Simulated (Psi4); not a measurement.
**GaSiH4F (SMILES [F][GaH][SiH3]) at SVWN5/def2-SVP**

Aim: the vertical ionisation energy of GaSiH4F at SVWN5/def2-SVP, from 2 runs. 

Program for the calculation: Psi4 1.11.

### 1 The molecule

GaSiH4F: 7 atoms, total charge 0, spin state singlet. As SMILES, `[F][GaH][SiH3]`. The coordinates come from a PBE0-D4/def2-TZVP relaxation.

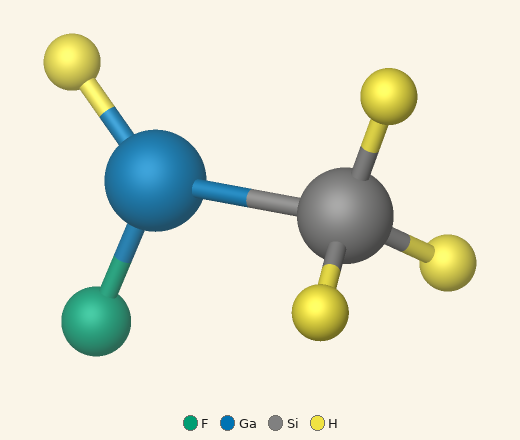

The structure, seen from a chosen angle (fluorine teal, gallium blue, silicon grey, hydrogen yellow).

### 2 Energy and gradient at SVWN5/def2-SVP

The input, fgah4si.xyz:

```xyz
7
FGaH4Si
F      0.231600    -2.152100     1.342200
Ga     0.019100    -0.400000     1.279300
Si    -0.029700     0.450800    -0.970800
H     -0.096900     0.235400     2.704700
H     -1.196100    -0.125700    -1.691600
H     -0.144400     1.933400    -0.983000
H      1.216400     0.058100    -1.680800
```

The input, run.py:

```python
import psi4

psi4.set_memory(1600000000)
psi4.set_num_threads(1)
psi4.set_output_file('psi4.out', False)

with open('fgah4si.xyz') as f:
    atoms = ''.join(f.readlines()[2:])
geom = psi4.geometry('0 1\n' + atoms + 'symmetry c1')

options = {'basis': 'def2-SVP', 'puream': True, 'e_convergence': 1e-09, 'd_convergence': 1e-08, 'scf_type': 'pk', 'dft_radial_points': 99, 'dft_spherical_points': 590}
psi4.set_options(options)

result, w = psi4.gradient("scf", dft_functional={"name": "SVWN5", "x_functionals": {"LDA_X": {}}, "c_functionals": {"LDA_C_VWN": {}}}, return_wfn=True)
psi4.oeprop(w, "MAYER_INDICES", "MULLIKEN_CHARGES", "DIPOLE")
print('gradient / Eh bohr^-1')
print(result.np.round(6))
print(f'energy = {w.energy():.10f} Eh')
```

On the command line:

```console
$ python run.py
```

psi4.out:

```text
[...]
  Running in c1 symmetry.
[...]
  Nuclear repulsion =  246.997178545031261
[...]
  Multiplicity = 1
[...]
  Nalpha       = 29
  Nbeta        = 29
[...]
    Number of basis functions: 84
[...]
   @RKS iter   1: -2309.48134270121318   -1.52115e+00   3.07668e-02 ADIIS/DIIS
[...]
   @RKS iter  13: -2311.35426431738415   -2.77396e-11   7.18428e-09 DIIS
[...]
  @RKS Final Energy: -2311.35426431738415
   => Energetics <=
    Nuclear Repulsion Energy =            246.9971785450312609
    One-Electron Energy =               -3718.5050749665529111
    Two-Electron Energy =                1263.1077896136080199
    DFT Exchange-Correlation Energy =    -102.9541575094702637
    Empirical Dispersion Energy =           0.0000000000000000
    VV10 Nonlocal Energy =                  0.0000000000000000
    Total Energy =                      -2311.3542643173841498
[...]
  -Total Gradient:
     Atom            X                  Y                   Z
    ------   -----------------  -----------------  -----------------
       1        0.000877511652    -0.007143867342    -0.000333725613
       2       -0.000732632734     0.004926984218     0.006174551042
       3       -0.000252584738     0.003622536704    -0.010639565148
       4        0.000002769083     0.000256100293    -0.001451813102
       5        0.005068896185     0.002734547979     0.003154892812
       6        0.000513243831    -0.006451607752    -0.000122498353
       7       -0.005463965302     0.001943587968     0.003140654212
[...]
 Multipole Moments:
 ------------------------------------------------------------------------------------
     Multipole            Electronic (a.u.)      Nuclear  (a.u.)        Total (a.u.)
 ------------------------------------------------------------------------------------
 L = 1.  Multiply by 2.5417464519 to convert [e a0] to [Debye]
 Dipole X            :          0.3172160           -0.4068427           -0.0896267
 Dipole Y            :         -4.1916826            4.9629024            0.7712199
 Dipole Z            :          8.4166473           -8.5775386           -0.1608912
 Magnitude           :                                                    0.7929054
[...]
  Mulliken Charges: (a.u.)
   Center  Symbol    Alpha    Beta     Spin     Total
       1     F     4.66000  4.66000  0.00000 -0.31999
       2    GA    15.30195 15.30195  0.00000  0.39610
       3    SI     7.00597  7.00597  0.00000 -0.01193
       4     H     0.52605  0.52605  0.00000 -0.05210
       5     H     0.50048  0.50048  0.00000 -0.00097
       6     H     0.50551  0.50551  0.00000 -0.01102
       7     H     0.50004  0.50004  0.00000 -0.00009
   Total alpha = 29.00000, Total beta = 29.00000, Total charge = -0.00000
  Mayer Bond Indices:
[...]
```

Standard output:

```text
gradient / Eh bohr^-1
[[ 8.780e-04 -7.144e-03 -3.340e-04]
 [-7.330e-04  4.927e-03  6.175e-03]
 [-2.530e-04  3.623e-03 -1.064e-02]
 [ 3.000e-06  2.560e-04 -1.452e-03]
 [ 5.069e-03  2.735e-03  3.155e-03]
 [ 5.130e-04 -6.452e-03 -1.220e-04]
 [-5.464e-03  1.944e-03  3.141e-03]]
energy = -2311.3542643174 Eh
```

It took 8.7 s on 1 thread of Intel Xeon 6975P-C (Granite Rapids), shared host; peak memory 0.51 GiB.

### 3 The doublet cation at the same level

The input, run.py:

```python
import psi4

psi4.set_memory('1600 MB')
psi4.set_num_threads(1)
psi4.set_output_file('psi4.out', False)

mol = psi4.geometry("""
1 2
F      0.231600    -2.152100     1.342200
Ga     0.019100    -0.400000     1.279300
Si    -0.029700     0.450800    -0.970800
H     -0.096900     0.235400     2.704700
H     -1.196100    -0.125700    -1.691600
H     -0.144400     1.933400    -0.983000
H      1.216400     0.058100    -1.680800
symmetry c1
""")

options = {'basis': 'def2-SVP', 'reference': 'uks', 'puream': True, 'e_convergence': 1e-09, 'd_convergence': 1e-08, 'scf_type': 'pk', 'dft_radial_points': 99, 'dft_spherical_points': 590, 'maxiter': 100}
psi4.set_options(options)

e = psi4.gradient("scf", dft_functional={"name": "SVWN5", "x_functionals": {"LDA_X": {}}, "c_functionals": {"LDA_C_VWN": {}}})
print('gradient / Eh bohr^-1')
print(e.np.round(6))
```

On the command line:

```console
$ python run.py
```

psi4.out, shortened:

```text
[...]
  Running in c1 symmetry.
[...]
  Nuclear repulsion =  246.997178545031261
[...]
  Multiplicity = 2
[...]
  Nalpha       = 29
  Nbeta        = 28
[...]
    Number of basis functions: 84
[...]
   @UKS iter   1: -2309.12862717138569   -1.16844e+00   3.10344e-02 ADIIS/DIIS
[...]
   @UKS iter  16: -2310.98773952879901   -4.54747e-13   6.53571e-09 DIIS
[...]
   @S^2 Observed:                7.523626214E-01
[...]
  @UKS Final Energy: -2310.98773952879901
   => Energetics <=
    Nuclear Repulsion Energy =            246.9971785450312609
    One-Electron Energy =               -3704.1879785430237462
    Two-Electron Energy =                1248.8305054470852156
    DFT Exchange-Correlation Energy =    -102.6274449778916278
    Empirical Dispersion Energy =           0.0000000000000000
    VV10 Nonlocal Energy =                  0.0000000000000000
    Total Energy =                      -2310.9877395287990112
[...]
 Multipole Moments:
 ------------------------------------------------------------------------------------
     Multipole            Electronic (a.u.)      Nuclear  (a.u.)        Total (a.u.)
 ------------------------------------------------------------------------------------
 L = 1.  Multiply by 2.5417464519 to convert [e a0] to [Debye]
 Dipole X            :          0.2386520           -0.4068427           -0.1681907
 Dipole Y            :         -3.4668376            4.9629024            1.4960649
 Dipole Z            :          7.9405174           -8.5775386           -0.6370212
 Magnitude           :                                                    1.6347153
[...]
  -Total Gradient:
     Atom            X                  Y                   Z
    ------   -----------------  -----------------  -----------------
       1        0.002510627500    -0.021673392175     0.005010331530
       2       -0.004025994397     0.035827952952    -0.011119392686
       3        0.001031619339    -0.015901710095     0.034097415258
       4        0.001169687745    -0.008616386340    -0.004506791451
       5        0.008773324500     0.008933968490    -0.006371197800
       6        0.000534763646    -0.006183668076    -0.010780205636
       7       -0.009980611032     0.007500121608    -0.006408984259
[...]
```

The script printed:

```text
gradient / Eh bohr^-1
[[ 0.002511 -0.021673  0.00501 ]
 [-0.004026  0.035828 -0.011119]
 [ 0.001032 -0.015902  0.034097]
 [ 0.00117  -0.008616 -0.004507]
 [ 0.008773  0.008934 -0.006371]
 [ 0.000535 -0.006184 -0.01078 ]
 [-0.009981  0.0075   -0.006409]]
```

It took 14 s on 1 thread of Intel Xeon 6975P-C (Granite Rapids), shared host; peak memory 0.51 GiB.

### 4 Outcome

At SVWN5/def2-SVP:

| quantity | value |
| --- | --- |
| singlet GaSiH4F: total energy | -2311.35426 Eh |
| singlet GaSiH4F: dipole moment | 2.02 D |
| singlet GaSiH4F: HOMO energy | -6.86 eV |
| singlet GaSiH4F: LUMO energy | -2.83 eV |
| singlet GaSiH4F: HOMO–LUMO gap | 4.03 eV |
| singlet GaSiH4F: largest force on an atom | 0.578 eV/Å |
| doublet cation: total energy | -2310.98774 Eh |
| doublet cation: HOMO energy (highest over α and β) | -13.83 eV |
| doublet cation: LUMO energy (lowest over α and β) | -13.09 eV |
| doublet cation: ⟨S²⟩ | 0.752 |
| doublet cation: largest force on an atom | 1.940 eV/Å |
| vertical ionisation energy (to the doublet cation) | 9.974 eV |

**Reading.** Removing an electron at fixed nuclei costs 9.97 eV (962 kJ/mol). The largest force (singlet GaSiH4F) is 0.58 eV/Å: the shape isn't a stationary point for this species at this level. The negative HOMO energy of the first species, 6.86 eV, lies 3.11 eV below that difference. Mulliken charges (singlet GaSiH4F) run from -0.32 on F1 to +0.40 on Ga2.
